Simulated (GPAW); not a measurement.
# Transmission: Na chain with two Fe atoms in line

The transmission of a Na chain with two Fe atoms in line, at zero bias (PBE in GPAW, DZP basis). The grey steps count the channels that the perfect lead has open at each energy, the most that could pass.

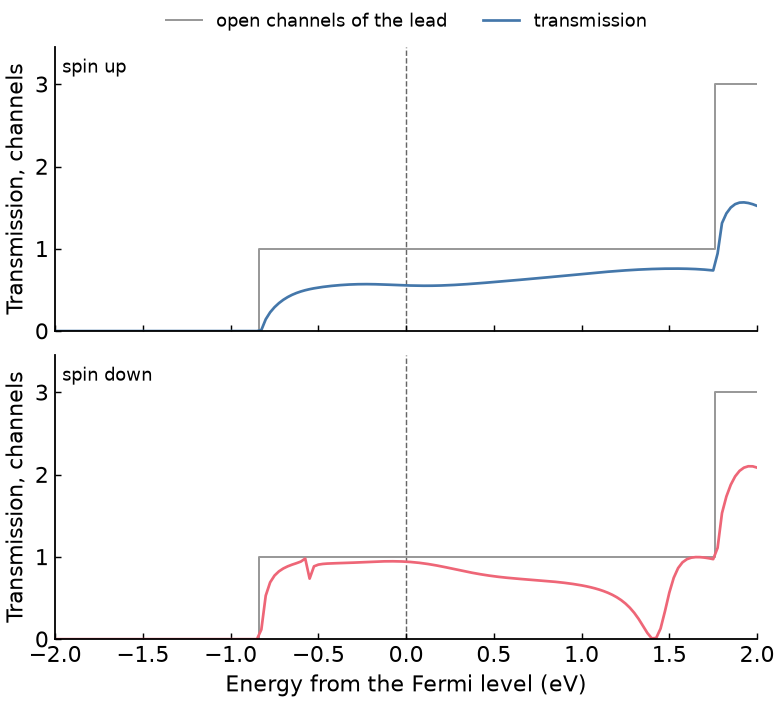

At the Fermi level 0.555 of one spin-up and 0.942 of one spin-down channel get through, together 0.748 G₀ (G₀ = 2e²/h, both spins of one channel). The leads are straight, evenly spaced chains, which a free chain of such atoms needn't be.

Unless a measurement is named, the values are calculated.

Cost of the run (GPAW, transmission, PBE, LCAO, spin-polarised, Na7Fe, 16 atoms, k-mesh 1×1×2, basis dzp, transverse mesh 1×1): 6.2 min of wall time on 1 thread of Arm Neoverse V1, shared host.
